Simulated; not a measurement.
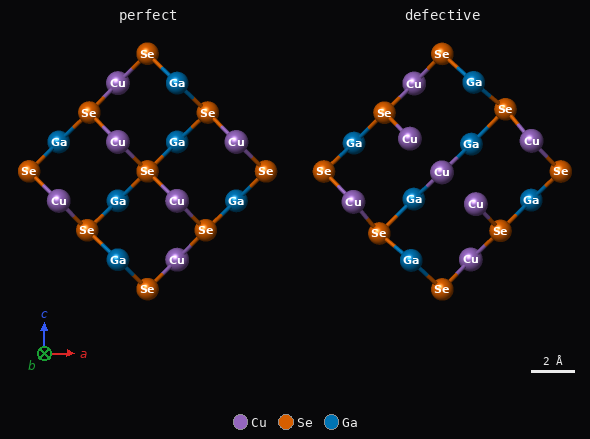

Left: perfect GaCuSe$_{2}$. Right: the same region with one point defect, after relaxing the atoms in a supercell of 64 sites. A ball-and-stick model of the atoms within 6.0 Å of one point, in a slice 3.4 Å thick across the line of sight, seen along the b axis.

Computed with DFT, PBEsol, PAW, plane waves. (plane-wave cutoff 420 eV; k-point mesh 1 × 1 × 1; mesh shifted by (0.25, 0.25, 0.25); no spin polarisation) Fermi-Dirac smearing of 0.01 eV. A uniform background neutralises the charged cell. The axes drawn are those of the host's conventional cell.

Which defect is it?

A selenium atom is replaced by copper.

The charge state of the cell is −1.

What does the relaxation do around it?

In the host the Se atom has 2 Cu at 2.38 Å, 2 Ga at 2.44 Å; the Cu atom ends with 2 Ga at 2.30 Å, 2 Cu at 2.47 to 2.48 Å. Of the host's atoms, a gallium atom moves furthest from its site, by 0.50 Å. The Cu atom itself moves 0.33 Å from where it was put.

Limits of the set-up: the cell is charged, on a uniform background, and energies carry no finite-size correction.

The run behind this (64 atoms in its input, 3 SCF iterations) took 8.6 s of wall time on one NVIDIA GB200 GPU, with 8 threads of Arm Neoverse V2. The machine was shared, and the program was a development build.
